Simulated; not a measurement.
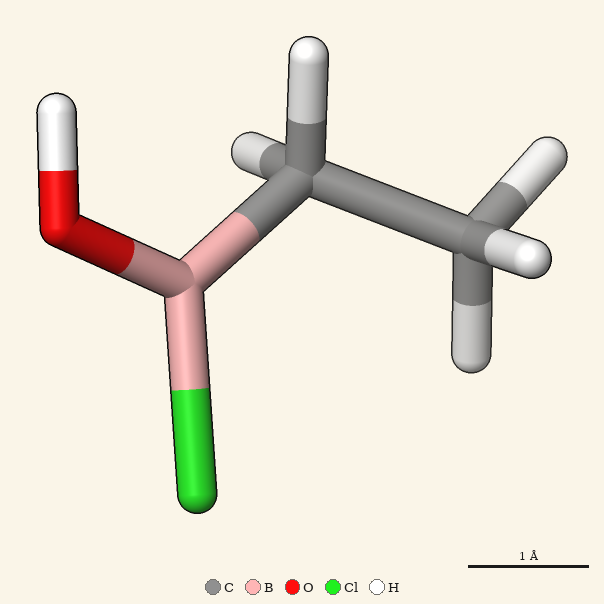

Starting geometry of the run.

The calculation was set up as follows.

```yaml
crystal:
  periodic: [false, false, false]
  atoms:
    - {symbol: C, position_ang: [-0.883977, 0.002053, -1.161803]}
    - {symbol: C, position_ang: [0.025650, -0.534506, -0.062600]}
    - {symbol: B, position_ang: [0.770672, 0.529079, 0.819427]}
    - {symbol: O, position_ang: [1.130703, 0.323812, 2.104964]}
    - {symbol: Cl, position_ang: [1.249085, 2.092994, 0.145333]}
    - {symbol: H, position_ang: [-0.330979, 0.646212, -1.847272]}
    - {symbol: H, position_ang: [-1.326468, -0.809474, -1.743372]}
    - {symbol: H, position_ang: [-1.700357, 0.597013, -0.745906]}
    - {symbol: H, position_ang: [0.815490, -1.152233, -0.515409]}
    - {symbol: H, position_ang: [-0.530879, -1.220293, 0.589022]}
    - {symbol: H, position_ang: [0.846462, -0.531557, 2.438316]}
basis:
  gaussian: {orbitals: "6-31G*"}
hamiltonian: {xc: {name: revPBE}}
md: {timestep: 1 fs, n_steps: 20, ensemble: nve, temperature: 1000, initial_velocities: maxwell_boltzmann, seed: 738}
```

Command:

```sh
dft run in.yaml --threads 4 --pin off --events-out ev --progress --plain --max-ram 10444MiB
```

What the program printed (its end):

```
mean field -17415.27114276 eV, -639.9994100018 hartree, gradient 2.8e-5 eV, S^2 0.000000; 1 other end points of the search recorded, 0 dependent functions left out
the calculation of the forces begins
reference -17415.27117337 eV, -639.9994111264 hartree; 24, 24 occupied and 67, 67 virtual orbitals, 1105 factors
md step    20: t =    20.00 fs  T =   259.2 K  F+E_penalty+E_count = -17415.27114276 eV  E_kin = 0.301533 eV  conserved = -17414.96960987 eV  (30 SCF iters)
Total energy: -17415.27117337 eV, -639.9994111264 hartree
Atom 0 at    -0.957537     0.008620    -1.308136 Å, force     1.419385     1.467563     1.114266 eV/Å
Atom 1 at     0.006291    -0.566322    -0.102281 Å, force    -1.095202    -0.543116    -1.225237 eV/Å
Atom 2 at     0.805569     0.480695     0.805739 Å, force     0.457577     0.046374     3.125751 eV/Å
Atom 3 at     1.242587     0.354782     2.267017 Å, force     1.242881     3.150139    -5.814280 eV/Å
Atom 4 at     1.231347     2.095340     0.149525 Å, force     0.174701    -0.340015     0.036501 eV/Å
Atom 5 at    -0.265029     0.467168    -2.121448 Å, force    -1.225980    -0.255906     1.246501 eV/Å
Atom 6 at    -1.562843    -0.751464    -1.796622 Å, force    -0.065392    -0.662831     0.027448 eV/Å
Atom 7 at    -1.681818     0.757739    -0.840068 Å, force     0.839643    -0.437697    -0.845711 eV/Å
Atom 8 at     0.734552    -1.186741    -0.690277 Å, force     0.019331     0.084935     0.628100 eV/Å
Atom 9 at    -0.611177    -1.301028     0.496975 Å, force     0.550734     0.479526    -0.208594 eV/Å
Atom 10 at     0.740532    -0.210327     2.770558 Å, force    -2.317676    -2.988970     1.915255 eV/Å
Dipole moment:    -0.335593    -0.515576     0.008005 e Å
```

The calculation finished and met its thresholds.

The run behind this (11 atoms in its input) took 16 s of wall time on 4 threads of AMD EPYC 7B13. The host was shared, and the program was a development build.
